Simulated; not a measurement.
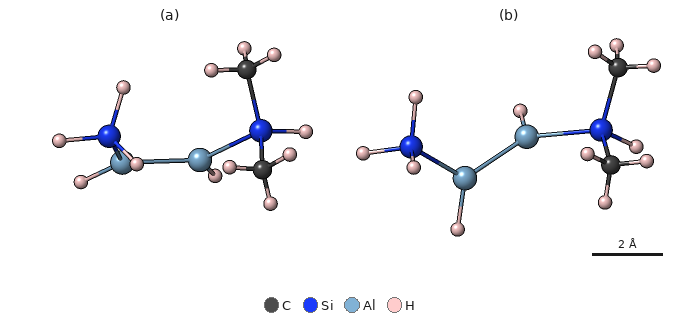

The structure of C2H12Al2Si2 before (left) and after (right) a relaxation, at one scale.

Style: ball-and-stick. Shown from a free direction.

The run prepares the start of a later molecular dynamics calculation, from a guessed geometry.

Level of theory: RKS BLYP/STO-3G. Settings: no spin polarisation; force threshold 0.02 eV/Å; at most 40 steps.

> Describe what moved and what it gained.

The relaxation stopped without meeting its thresholds, so the last structure isn't shown to be converged. It used up its limit of 40 steps. The largest move after the best rigid fit is that of an H atom, 2.19 Å. Largest moves by element: H 2.19 Å, Si 1.14 Å, C 0.96 Å, Al 0.86 Å. Some distances before and after: Al–H 1.620 → 1.526 Å, Al–Si 2.423 → 2.335 Å, Al–Al 2.425 → 2.363 Å, C–H 1.052 → 1.107 Å. Bond angles that change, for instance: Si–Al–Al 117.2° → 125.3°, C–Si–Al 106.7° → 114.4°, Si–Al–H 121.4° → 114.3°. Among other motions, groups turn about Al–Al by about 90°, Al–Si by about 55°, Al–Si by about 55°. After 37 accepted moves (39 points after the start) the energy has fallen by 82.6 kJ/mol. The largest force component goes from 3 to 0.03 eV/Å. The line search rejected the trial steps at points 35, 37 of the run, counted from 0. The forces were under the threshold at step 28 (counted from 0), but the run went on from there. Cost: 3.2 min on 1 thread of Arm Neoverse V1 (shared host), peak memory 0.14 GiB.

Limits of the set-up: STO-3G is a minimal basis, so the numbers are rough.
